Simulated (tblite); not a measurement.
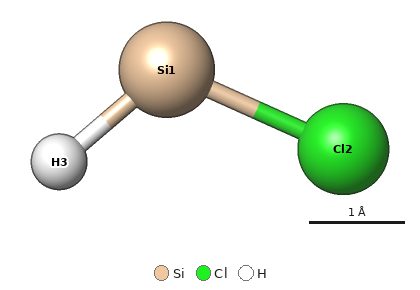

*The structure as given in the input (ball-and-stick view, seen on its broad side; atoms are numbered from 1 in the order of the input).*

Bond lengths as drawn: Cl–Si 2.04 Å and H–Si 1.50 Å.

Geometry relaxation of SiHCl (charge −1)

The run: geometry relaxation of SiHCl, charge −1, multiplicity 2. Method and program: GFN2-xTB geometry optimisation, gas phase (tblite 0.8.0).

Input file
```
{"job": {"kind": "relax", "xc": "GFN2-xTB", "basis": "xTB"}, "charge": -1, "multiplicity": 2}
Si    -0.258700     0.584100    -0.014500
Cl     1.650400    -0.142500    -0.033900
H     -1.342600    -0.450700     0.000300
```

The first line tells a small driver script what to run in tblite; the rest is the geometry in Å.

Run on 1 CPU thread, shared host.

Launch command:
```bash
OMP_NUM_THREADS=1 python <driver script> task.json out
```

The program's output
```
step      E/eV     max force
  0    -187.65088    2.787
  1    -187.80217    2.070
  2    -188.06126    1.059
  3    -188.18120    0.413
  4    -188.20663    0.210
  5    -188.20856    0.206
  6    -188.21075    0.151
  7    -188.21199    0.054
  8    -188.21220    0.044
  9    -188.21229    0.040
 10    -188.21241    0.040
 11    -188.21264    0.049
 12    -188.21304    0.053
 13    -188.21340    0.036
 14    -188.21355    0.011
 15    -188.21357    0.001
```

Trajectory as extended XYZ (Å, eV, eV/Å), 16 frames, from step=0 to step=15
```
3
Properties=species:S:1:pos:R:3:forces:R:3 step=0 energy=-187.65088
Si   -0.2587    0.5841   -0.0145   -2.2370   1.6630   0.0200
Cl    1.6504   -0.1425   -0.0339    1.5980  -1.2110  -0.0150
H    -1.3426   -0.4507    0.0003    0.6390  -0.4520  -0.0060
3
Properties=species:S:1:pos:R:3:forces:R:3 step=1 energy=-187.80217
Si   -0.2906    0.6079   -0.0143   -1.5010   1.4260   0.0130
Cl    1.6733   -0.1598   -0.0341    1.0190  -0.9260  -0.0090
H    -1.3334   -0.4572    0.0002    0.4830  -0.5010  -0.0040
3
Properties=species:S:1:pos:R:3:forces:R:3 step=2 energy=-188.06126
Si   -0.3732    0.6855   -0.0135   -0.6050   0.8690   0.0040
Cl    1.7294   -0.2104   -0.0346    0.3510  -0.4690  -0.0030
H    -1.3070   -0.4842    0.0000    0.2540  -0.4000  -0.0020
3
Properties=species:S:1:pos:R:3:forces:R:3 step=3 energy=-188.18120
Si   -0.4496    0.7652   -0.0129   -0.3050   0.2790   0.0030
Cl    1.7798   -0.2598   -0.0350    0.1130  -0.1940  -0.0010
H    -1.2810   -0.5145   -0.0002    0.1920  -0.0850  -0.0020
3
Properties=species:S:1:pos:R:3:forces:R:3 step=4 energy=-188.20663
Si   -0.5008    0.8156   -0.0125   -0.1670  -0.0860   0.0020
Cl    1.8120   -0.2921   -0.0353    0.0080  -0.0520   0.0000
H    -1.2619   -0.5325   -0.0004    0.1590   0.1370  -0.0020
3
Properties=species:S:1:pos:R:3:forces:R:3 step=5 energy=-188.20856
Si   -0.5131    0.8237   -0.0124   -0.1270  -0.1250   0.0020
Cl    1.8182   -0.2990   -0.0353   -0.0110  -0.0270   0.0000
H    -1.2559   -0.5337   -0.0004    0.1390   0.1520  -0.0020
3
Properties=species:S:1:pos:R:3:forces:R:3 step=6 energy=-188.21075
Si   -0.5286    0.8292   -0.0122   -0.0620  -0.1130   0.0010
Cl    1.8242   -0.3067   -0.0354   -0.0330  -0.0030   0.0000
H    -1.2464   -0.5315   -0.0006    0.0950   0.1170  -0.0010
3
Properties=species:S:1:pos:R:3:forces:R:3 step=7 energy=-188.21199
Si   -0.5385    0.8283   -0.0121    0.0010  -0.0360   0.0000
Cl    1.8260   -0.3108   -0.0354   -0.0450   0.0050   0.0000
H    -1.2383   -0.5266   -0.0007    0.0440   0.0310  -0.0010
3
Properties=species:S:1:pos:R:3:forces:R:3 step=8 energy=-188.21220
Si   -0.5381    0.8254   -0.0121    0.0150   0.0080   0.0000
Cl    1.8241   -0.3101   -0.0353   -0.0440   0.0020   0.0000
H    -1.2368   -0.5244   -0.0007    0.0290  -0.0100   0.0000
3
Properties=species:S:1:pos:R:3:forces:R:3 step=9 energy=-188.21229
Si   -0.5360    0.8235   -0.0121    0.0130   0.0250   0.0000
Cl    1.8219   -0.3089   -0.0353   -0.0400  -0.0030   0.0000
H    -1.2367   -0.5237   -0.0007    0.0270  -0.0220   0.0000
3
Properties=species:S:1:pos:R:3:forces:R:3 step=10 energy=-188.21241
Si   -0.5332    0.8218   -0.0121    0.0080   0.0370   0.0000
Cl    1.8183   -0.3075   -0.0353   -0.0350  -0.0070   0.0000
H    -1.2359   -0.5234   -0.0007    0.0260  -0.0300   0.0000
3
Properties=species:S:1:pos:R:3:forces:R:3 step=11 energy=-188.21264
Si   -0.5294    0.8203   -0.0122    0.0010   0.0490   0.0000
Cl    1.8111   -0.3059   -0.0352   -0.0250  -0.0130   0.0000
H    -1.2326   -0.5235   -0.0007    0.0240  -0.0360   0.0000
3
Properties=species:S:1:pos:R:3:forces:R:3 step=12 energy=-188.21304
Si   -0.5254    0.8203   -0.0122   -0.0070   0.0530   0.0000
Cl    1.7988   -0.3049   -0.0351   -0.0090  -0.0160   0.0000
H    -1.2242   -0.5245   -0.0008    0.0170  -0.0360   0.0000
3
Properties=species:S:1:pos:R:3:forces:R:3 step=13 energy=-188.21340
Si   -0.5248    0.8235   -0.0122   -0.0090   0.0350   0.0000
Cl    1.7872   -0.3062   -0.0349    0.0040  -0.0120   0.0000
H    -1.2132   -0.5264   -0.0009    0.0060  -0.0230   0.0000
3
Properties=species:S:1:pos:R:3:forces:R:3 step=14 energy=-188.21355
Si   -0.5278    0.8272   -0.0122   -0.0040   0.0100   0.0000
Cl    1.7847   -0.3085   -0.0349    0.0040  -0.0040   0.0000
H    -1.2078   -0.5278   -0.0010    0.0000  -0.0060   0.0000
3
Properties=species:S:1:pos:R:3:forces:R:3 step=15 energy=-188.21357
Si   -0.5297    0.8285   -0.0122   -0.0010   0.0000   0.0000
Cl    1.7866   -0.3095   -0.0349    0.0010   0.0000   0.0000
H    -1.2077   -0.5281   -0.0010    0.0000   0.0000   0.0000
```

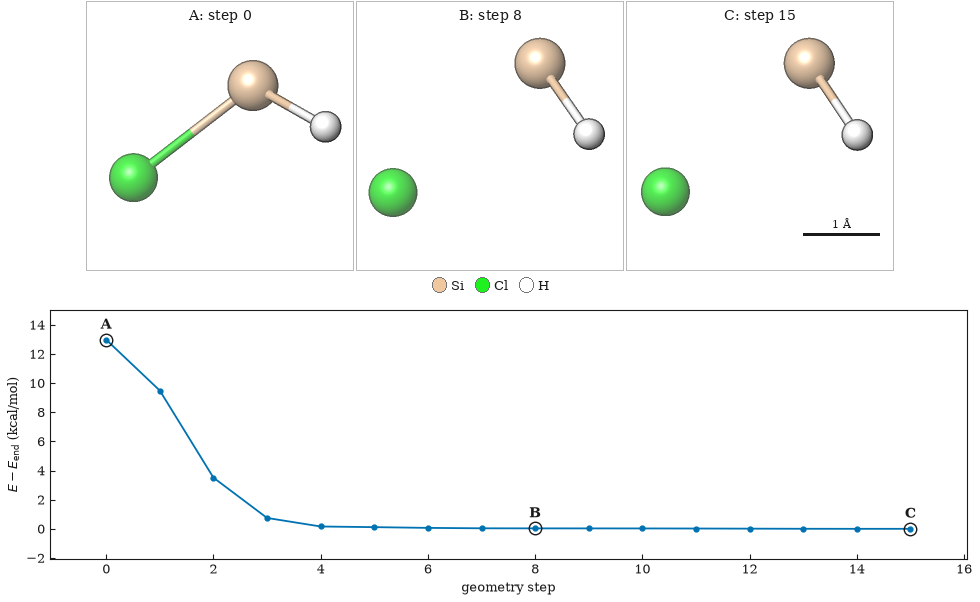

*Frames of the relaxation (ball-and-stick view, seen at an oblique angle) above the curves, on which the letters mark them (steps are counted from 0).*

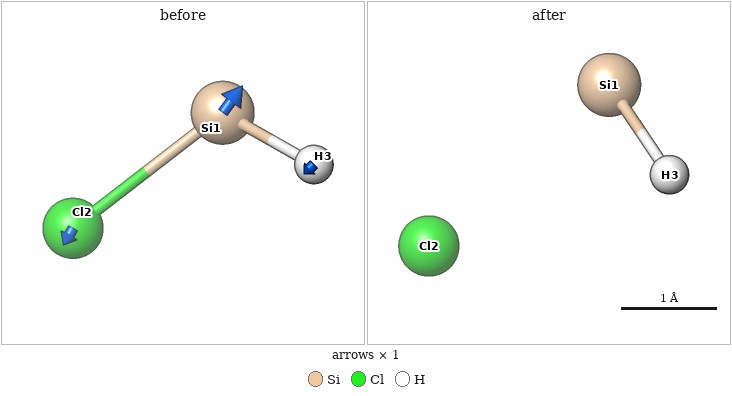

*Before (left) and after (right) the relaxation, at one scale (ball-and-stick view, seen at an oblique angle). The blue arrows give the displacements, at true length.*

The atom that moves furthest after the best rigid fit is Si1 (0.36 Å). Largest moves by element: Si 0.36 Å, Cl 0.22 Å, H 0.15 Å. Distances before and after: Si1–Cl2 2.043 → 2.581 Å, Si1–H3 1.499 → 1.517 Å. Over 15 geometry steps the energy falls by 13.0 kcal/mol. Largest force component: 2.2 eV/Å at the start, 0.001 eV/Å at the end. (Atoms are counted from 1 in the order of the input.)

Summary

```tsv
quantity	value
outcome	converged
total energy	−188.2136 eV
peak memory	0.34 GiB
```

The bonding changed during the run.

Time and hardware: the GFN2-xTB geometry optimisation behind this (3 atoms in its input) needed 0.04 s on one thread of Intel Xeon at 2.8 GHz. The machine was shared with other jobs, which can slow a run.
